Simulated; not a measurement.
# A series of single points on CoP

System: CoP (Fm-3m, 2 atoms in the cell).
Method: Kohn-Sham DFT of a periodic cell, PBE, built-in PAW, spin-polarised.

The 5 runs differ only in the geometry, by an even scaling of the cell at fixed fractional positions. The structure was built on a prototype by a generator; it need not be a known phase.

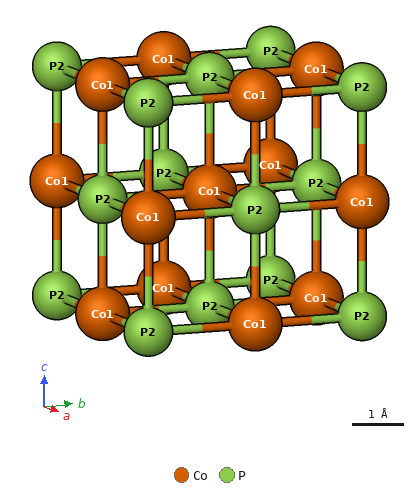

Figure 1. The structure of run 3 (ball-and-stick view of the cell 4 times as large as that of the calculation, set on its symmetry axes, seen slightly off an axis; atoms are numbered from 1 in the order of the input).

## Input of run 3
```yaml
crystal:
  lattice:
    - [0.0, 2.31079, 2.31079]
    - [2.31079, 0.0, 2.31079]
    - [2.31079, 2.31079, 0.0]
  atoms:
    - { symbol: Co, position: [0.5, 0.5, 0.5], spin: 2.0 }
    - { symbol: P, position: [0.0, 0.0, 0.0] }
hamiltonian:
  xc: pbe
  pseudopotentials: { kind: paw }
magnetization:
  spin_polarized: true
kpoints:
  mp_grid: { grid: [10, 10, 10] }
scf:
  occupations: { method: fermi_dirac, width: 0.05 }
output:
  forces: true
  stress: true
  eigenvalues: true
```

Command:
```bash
dft run input.yaml --threads 2 --pin off --max-ram 5632MiB --backend cpu --events-out ev --progress --plain --runs-dir out
```

Lattice vectors (Å) and fractional positions of run 3:
```
   0.000000    2.310790    2.310790
   2.310790    0.000000    2.310790
   2.310790    2.310790    0.000000
Co  0.500000  0.500000  0.500000
P   0.000000  0.000000  0.000000
```

Run 4 differs from it as follows:
```diff
-    - [0.0, 2.31079, 2.31079]
-    - [2.31079, 0.0, 2.31079]
-    - [2.31079, 2.31079, 0.0]
+    - [0.0, 2.326093691, 2.326093691]
+    - [2.326093691, 0.0, 2.326093691]
+    - [2.326093691, 2.326093691, 0.0]
```

## Results, with one run withheld

| run | volume per atom (Å³) | free energy per atom, from the lowest run given (meV) | pressure (GPa) |
| --- | --- | --- | --- |
| 1 | 11.845 | 11.42 | 7.71 |
| 2 | 12.092 | 2.74 | 3.64 |
| 3 | 12.339 | 0.00 | −0.01 |
| 4 | 12.586 | ? | ? |
| 5 | 13.079 | 21.44 | −8.78 |

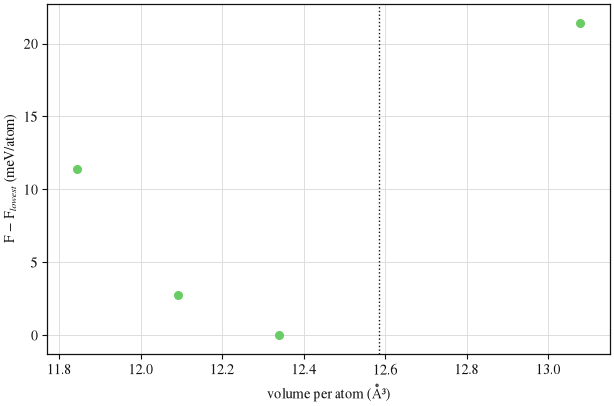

Figure 2. Free energy per atom of the runs given; the dotted line marks run 4.

What should run 4 give?

A quadratic polynomial in V^(−2/3) (the Birch–Murnaghan form), fitted to the 4 runs given, misses them by at most 0.02 meV per atom. With x = V^(−2/3) − 0.18742 Å⁻², it reads F = −0.0056978 + 139.29 x + 4.2414e+05 x² (meV per atom). At run 4 it gives 2.51 meV per atom, and the run itself gives 2.58. The slope of the fit gives a pressure −dF/dV of −3.25 GPa there, and the run prints −3.27 GPa. The fit has its minimum at 12.341 Å³ per atom, where V d²F/dV² gives 172 GPa: the bulk modulus at this level, since symmetry fixes the shape and the positions.

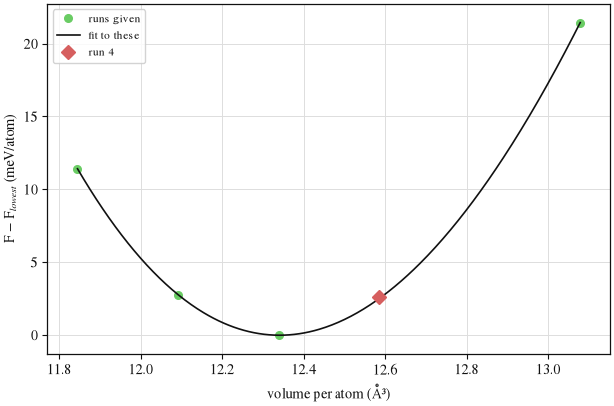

Figure 3. The fit and the withheld run.

## Output, shortened to warnings, some set-up lines, iterations and results (run 4)
```
WARN: the starting moments were not kept: the SCF closed with an absolute magnetisation of 7.1e-7 μB, where they sum to 2 μB in size (1 site). That is at most 0.1 of that sum. Measured as dr2_m measures the in/out step, that magnetisation stands 3.9e-13 eV from none, at or under the dr2_threshold of 1.0e-7 eV: it is no larger than a step whose dr2_m would equal this threshold. The system may hold …
Basis set: ecut = 420 eV, 531 PW (Γ), exchange–correlation on 48×48×48 points (8 copies of the dense FFT grid, shifted against one another)
Symmetry: 48 space group operations
k-points: 47 of 1000
Initial density: superposition of atomic densities (chi_scale 0.1, normalization cell)
[...]
SCF iter   1: F=—  HF=-5880.832757 eV  |F-HF|=—  |Δ(HF+E_count)|=         —  Δρ=9.66e-2 (↑9.66e-2 ↓4.06e-2)  dr2=5.86e-1  dr2_m=1.01e0  M=1.184 μB ∫|m|=1.226 μB  β_m=0.30  …
SCF iter   2: F=—  HF=-5880.656688 eV  |F-HF|=—  |Δ(HF+E_count)|=   1.76e-1  Δρ=6.96e-2 (↑5.73e-2 ↓6.96e-2)  dr2=8.52e-2  dr2_m=8.92e-1  M=1.016 μB ∫|m|=1.052 μB  β_m=0.65  …
SCF iter   3: F=—  HF=-5881.555482 eV  |F-HF|=—  |Δ(HF+E_count)|=   8.99e-1  Δρ=7.27e-2 (↑5.81e-2 ↓7.27e-2)  dr2=9.39e-2  dr2_m=9.74e-1  M=0.580 μB ∫|m|=0.620 μB  β_m=0.82  …
SCF iter   4: F=-5881.463246 eV  HF=-5881.854670 eV  |F-HF|=3.91e-1  |Δ(HF+E_count)|=   2.99e-1  Δρ=7.23e-2 (↑7.23e-2 ↓2.86e-2)  dr2=4.97e-1  dr2_m=5.45e-1  M=0.305 μB …
SCF iter   5: F=-5881.911378 eV  HF=-5881.857344 eV  |F-HF|=5.40e-2  |Δ(HF+E_count)|=   2.67e-3  Δρ=3.85e-2 (↑2.62e-2 ↓3.85e-2)  dr2=2.74e-2  dr2_m=2.38e-1  M=0.188 μB …
[... 6 lines ...]
SCF iter  12: F=-5881.944709 eV  HF=-5881.944709 eV  |F-HF|=6.67e-8  |Δ(HF+E_count)|=   1.80e-7  Δρ=1.90e-5 (↑1.90e-5 ↓7.22e-6)  dr2=1.24e-7  dr2_m=9.84e-9  M=0.000 μB …
SCF iter  13: F=-5881.944709 eV  HF=-5881.944709 eV  |F-HF|=4.74e-9  |Δ(HF+E_count)|=   1.10e-8  Δρ=4.31e-6 (↑4.31e-6 ↓2.13e-6)  dr2=7.10e-9  dr2_m=3.13e-10  M=-0.000 μB …
SCF iter  14: F=-5881.944709 eV  HF=-5881.944709 eV  |F-HF|=0.00e0  |Δ(HF+E_count)|=  3.09e-11  Δρ=2.69e-7 (↑2.69e-7 ↓1.50e-7)  dr2=4.73e-12  dr2_m=4.84e-12  M=-0.000 μB …
SCF iter  15: F=-5881.944709 eV  HF=-5881.944709 eV  |F-HF|=9.09e-12  |Δ(HF+E_count)|=  3.64e-12  Δρ=1.08e-7 (↑1.08e-7 ↓8.47e-8)  dr2=7.31e-12  dr2_m=1.49e-13  M=-0.000 μB …
SCF 1 converged in 15 iterations: F = -5881.944709 eV  dr2 = 7.31e-12
at 1 of the mixer's solves, the last at iteration 3, it left a direction of its history that read negative out of its fit and stepped the other way along it
WARN: the starting moments were not kept: the SCF closed with an absolute magnetisation of 7.1e-7 μB, where they sum to 2 μB in size (1 site). That is at most 0.1 of that sum. Measured as dr2_m measures the in/out step, that magnetisation stands 3.9e-13 eV from none, at or under the dr2_threshold …
SCF converged after 15 iterations
Magnetization: -0.0000 μB (11.0000 up, 11.0000 down)
Absolute magnetization: 0.0000 μB (∫|ρ↑−ρ↓|, with the PAW one-centre terms)
Spin contamination: 0.0000 ħ² per cell (⟨S²⟩ above its minimum at these occupations)
Per-site moments (μB) at R_I (Å): [(-4.003046747930763e-7, 0.9595136475375001), (2.1103741674204796e-7, 0.9595136475375001)]
Free energy (F): -5881.944709 eV
Harris-Foulkes:  -5881.944709 eV  (|F-HF|=9.09e-12)
Internal energy: -5881.928925 eV  (E = F + TS)
E sigma→0 (E₀):  -5881.936817 eV
Entropy (-TS):   -0.015784 eV (-7.892 meV/atom)
Fermi energy:    14.192042 eV
--- Per-component energies (eV) ---
  E_band       = -278.464887
  E_kinetic    = 527.841177
  E_local      = -3626.710193  (includes V_loc(G=0)·N_el)
  E_nonlocal   = 491.451716
  E_hartree    = 1548.999389
[...]
```

The program warns: some starting moments were not kept.
